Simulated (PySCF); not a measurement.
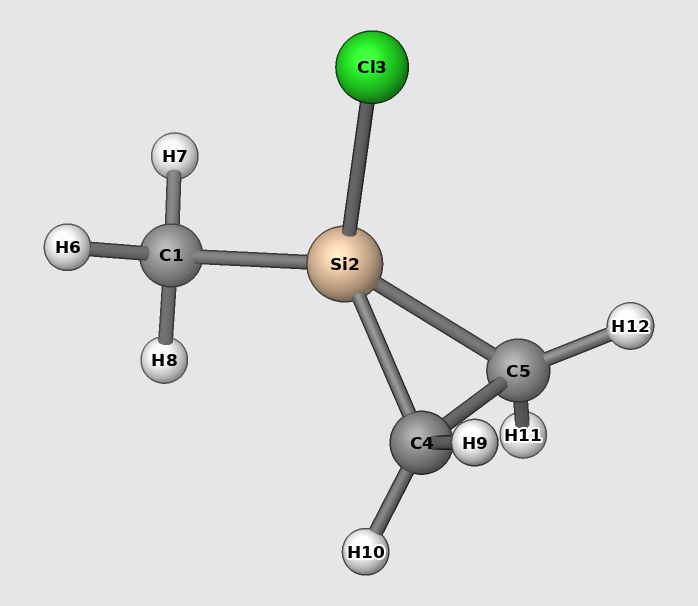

The geometry was computed by an optimisation with PBE0-D3(BJ)/def2-SVP. No frequency run is at hand to confirm it as a minimum. Electric field gradients from the ground-state density, PBE0/cc-pVDZ (PySCF 2.14.0), non-relativistic apart from any core potentials.

Give the largest field-gradient component, the quadrupole coupling constant and the asymmetry for 35Cl at Cl3 (Q = −81.7 mb).

```csv
atom,V_zz (a.u.),e²qQ/h (MHz),η
Cl3,2.023,−38.8,0.00
```

Time and hardware: the PBE0/cc-pVDZ NMR shielding run behind this (12 atoms in its input) needed 9.2 s of wall time on one thread of Arm Neoverse V1, with a peak memory of 0.64 GiB. The host was shared, so the time is rough.
